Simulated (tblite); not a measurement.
# CH$_{3}$BeCl: energy and gradient calculation

CH$_{3}$BeCl, SMILES [CH3][Be][Cl], computed with GFN2-xTB, U-SCC (tblite 0.8.0).

The geometry comes from this level: GFN2-xTB.

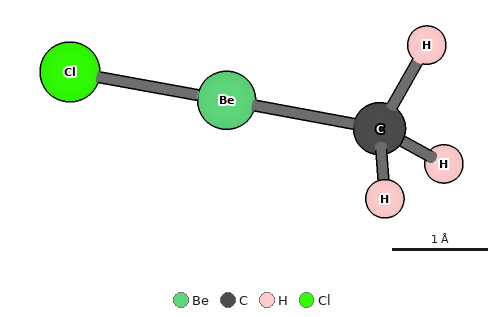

**Figure 1.** The structure (ball-and-stick view, seen at a tilt). Sticks mark near contacts.

**The input (calc.py)**
```python
import json
import numpy as np
from ase import Atom, Atoms
from tblite.ase import TBLite
from ase.units import kcal, mol as mol_
from ase.units import Debye

atoms = Atoms([
    Atom("Be", (-0.015280, 0.009450, -1.080060)),
    Atom("C", (0.000940, 0.000400, 0.648900)),
    Atom("H", (-0.428000, 0.890190, 1.105010)),
    Atom("H", (0.999220, -0.073520, 1.075530)),
    Atom("H", (-0.549090, -0.827950, 1.090990)),
    Atom("Cl", (-0.007790, 0.001430, -2.840370)),
])
start = atoms.get_positions()

atoms.calc = TBLite(method="GFN2-xTB", accuracy=0.1, spin_polarization=1.0)
print(f"E: {atoms.get_potential_energy() / (kcal / mol_):.6f} kcal/mol")
print(f"Dipole: {np.linalg.norm(atoms.get_dipole_moment()) / Debye:.4f} D")
print("Charges:", np.round(atoms.get_charges(), 4))
print("Forces (eV/angstrom):")
for a, F in zip(atoms, atoms.get_forces()):
    print(f"{a.symbol:<2} {F[0]:11.6f} {F[1]:11.6f} {F[2]:11.6f}")
json.dump(dict(energy=atoms.get_potential_energy(), forces=atoms.get_forces().tolist(), dipole=atoms.get_dipole_moment().tolist(), charges=atoms.get_charges().tolist(),
               symbols=atoms.get_chemical_symbols(), start=start.tolist(), final=atoms.positions.tolist()), open("results.json", "w"))
```

Hardware: 1 thread of Arm Neoverse V1, 24 GiB of memory available, shared host.

Launched with:
```bash
python calc.py
```

**What the program printed**
```
------------------------------------------------------------
  cycle        total energy    energy error   density error
------------------------------------------------------------
      1     -8.536227739721  -8.6106419E+00   1.8782390E-01
      2     -4.943807888020   3.5924199E+00   3.2961025E-01
      3     -8.823130277318  -3.8793224E+00   1.0144507E-01
      4     -8.925446153254  -1.0231588E-01   9.0782222E-02
      5     -8.913520071222   1.1926082E-02   3.9585006E-02
      6     -8.920557547262  -7.0374760E-03   1.1960056E-02
      7     -8.925421279883  -4.8637326E-03   8.0840430E-03
      8     -8.925184351886   2.3692800E-04   6.7614085E-03
      9     -8.925468149153  -2.8379727E-04   5.7626738E-03
     10     -8.926016112359  -5.4796321E-04   7.5751360E-04
     11     -8.926029423692  -1.3311333E-05   3.0573040E-04
     12     -8.926030215374  -7.9168237E-07   8.9523755E-05
     13     -8.926030252952  -3.7577866E-08   2.3397546E-05
     14     -8.926030255747  -2.7946570E-09   8.9378036E-06
     15     -8.926030256179  -4.3244519E-10   3.4734870E-06
     16     -8.926030256273  -9.3603347E-11   1.2515084E-06
------------------------------------------------------------

 total:                                   0.004 sec
E: -5601.168550 kcal/mol
Dipole: 1.2121 D
Charges: [ 0.5548 -0.2896  0.0449  0.0449  0.0449 -0.3998]
Forces (eV/angstrom):
Be    0.006941   -0.004545    0.005988
C    -0.002676   -0.001963   -0.001501
H    -0.001894    0.002060   -0.002475
H     0.004132    0.000534    0.004293
H    -0.001636    0.000493    0.000271
Cl   -0.004868    0.003422   -0.006577
```

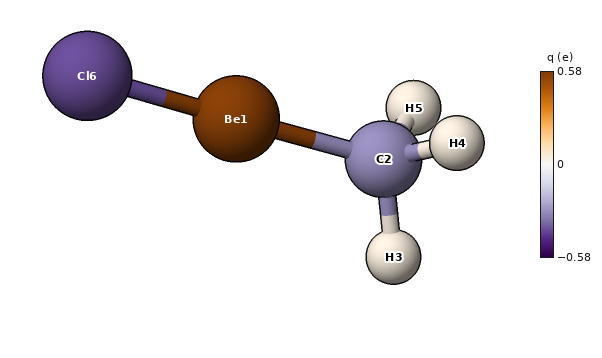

**Figure 2.** Mulliken charges, as the colour of each atom (ball-and-stick view, seen at a tilt; atoms are numbered from 1 in the order of the input). By element: Be +0.55, C −0.29, H +0.04 and Cl −0.40 e.

**Key numbers**

| quantity | value |
| --- | --- |
| outcome | converged |
| total energy | −8.926030 hartree |
| largest force | 0.010 eV/Å |
| dipole moment | 1.21 D |
| peak memory | 0.069 GiB |

Run time: the tblite run behind this (6 atoms in its input) took 0.18 s on one thread of Arm Neoverse V1. The machine was shared with other jobs.
